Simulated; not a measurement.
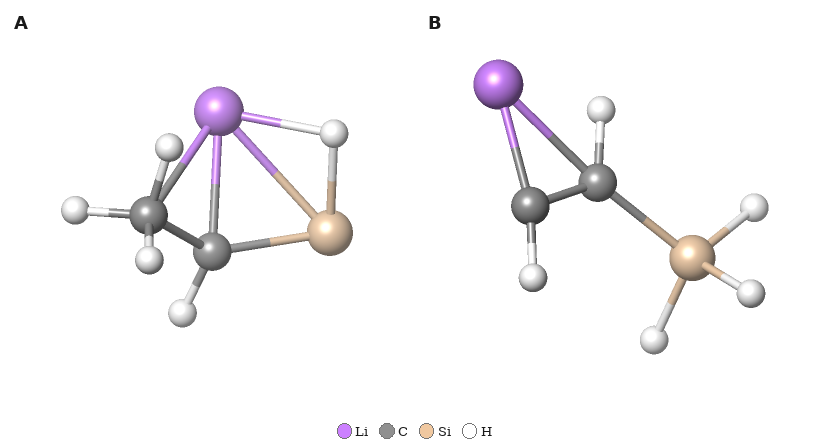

2 stationary structures of one formula. Geometries: PBE-D4/def2-SVP. Electronic energies: PBE-D4/def2-SVP, without zero-point energy. No frequency run is at hand to confirm each as a minimum. Each is one conformer, not always the lowest.

Which structure is the most stable?

Answer. A is lowest; B lies 0.584 eV above it.

Of two timed runs behind this (inputs of 9 atoms), the shorter took 30 s of wall time and the longer 31 s, on 2 threads of Arm Neoverse V1. The hosts were shared, so the times are rough. The program was a development build.
